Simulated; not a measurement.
**Run report: C5H11N (charge +1), single-point calculation**

- system: C5H11N (piperidine), charge +1, multiplicity 2
- method: PBE/6-31G*, UKS

The geometry is that of the parent species in another charge or spin state. The geometry comes from this level: PBE0-D4/def2-TZVP.

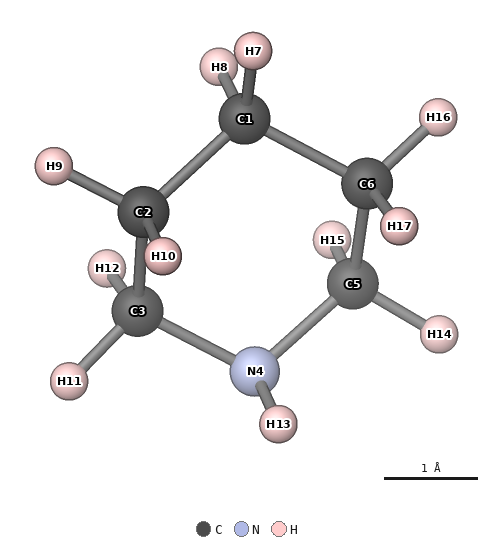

The input geometry (ball-and-stick view, seen at a tilt; atoms are numbered from 1 in the order of the input). Bond lengths as drawn: C–C 1.52 Å, C–H 1.09 to 1.10 Å, C–N 1.45 Å and H–N 1.01 Å.

Input file:
```yaml
crystal:
  periodic: [false, false, false]
  atoms:
    - {symbol: C, position_ang: [-0.190750, -0.176300, 1.321270]}
    - {symbol: C, position_ang: [1.169220, -0.390370, 0.669850]}
    - {symbol: C, position_ang: [1.005110, -0.783020, -0.794540]}
    - {symbol: "N", position_ang: [0.186370, 0.136340, -1.566050]}
    - {symbol: C, position_ang: [-1.105980, 0.371390, -0.945270]}
    - {symbol: C, position_ang: [-1.024620, 0.809280, 0.513210]}
    - {symbol: H, position_ang: [-0.075900, 0.168430, 2.352960]}
    - {symbol: H, position_ang: [-0.719550, -1.136930, 1.370390]}
    - {symbol: H, position_ang: [1.738960, -1.157360, 1.204750]}
    - {symbol: H, position_ang: [1.753400, 0.536900, 0.729330]}
    - {symbol: H, position_ang: [1.978800, -0.876380, -1.283390]}
    - {symbol: H, position_ang: [0.531520, -1.771960, -0.849800]}
    - {symbol: H, position_ang: [0.675930, 1.017760, -1.672120]}
    - {symbol: H, position_ang: [-1.650320, 1.108120, -1.542510]}
    - {symbol: H, position_ang: [-1.676560, -0.564520, -1.007450]}
    - {symbol: H, position_ang: [-2.030410, 0.903850, 0.935610]}
    - {symbol: H, position_ang: [-0.565230, 1.804790, 0.563770]}
basis:
  gaussian:
    orbitals: 6-31G_st_-spherical.json
total_charge: 1
magnetization:
  spin_polarized: true
  initial_magnetization: 1
hamiltonian:
  xc: pbe
accuracy: high
output: {orbitals: {seedname: orbitals}}
```

Hardware: 1 thread of Arm Neoverse V1, 24 GiB of memory available, shared host.

Launch command:
```bash
dft run molecule.yaml --threads 1 --pin off --max-ram 3480MiB --events-out events.jsonl --progress --plain --runs-dir runs
```

The program's output:
```
Functional definition: PBE
  name "PBE"
  parameter kappa = 0.804
  parameter beta = 0.06672455060314922
  exchange = pbe_x(kappa = kappa, mu = beta*pi^2/3)
  correlation = pbe_c(beta = beta)
2818 factors; integrals over basis functions are off by at most 3.5e-9 eV
mean field evaluation 1: about -6819.5162 eV, gradient 5.9e1 eV
mean field evaluation 2: about -6795.1454 eV, gradient 9.0e1 eV
mean field evaluation 4: about -6836.4559 eV, gradient 1.2e1 eV
mean field evaluation 8: about -6837.0887 eV, gradient 2.2e-1 eV
mean field evaluation 16: about -6837.0890 eV, gradient 2.6e-4 eV
mean field evaluation 32: about -6836.9626 eV, gradient 3.8e0 eV
mean field -6837.08901588 eV, -251.2583869884 hartree, gradient 7.3e-8 eV, S^2 0.751890; 2 other end points of the search recorded, 0 dependent functions left out
reference -6837.08901849 eV, -251.2583870840 hartree; 24, 23 occupied and 82, 83 virtual orbitals, 2818 factors
Total energy: -6837.08901849 eV, -251.2583870840 hartree
```

Summary:

- outcome: converged
- total energy: −251.258387 hartree
- basis functions: 106
- ⟨S²⟩: 0.752
- SCF solution under orbital rotations: stable
- HOMO (either spin): −12.31 eV
- LUMO (either spin): −11.14 eV
- wall time: 26 s
- peak memory: 0.46 GiB
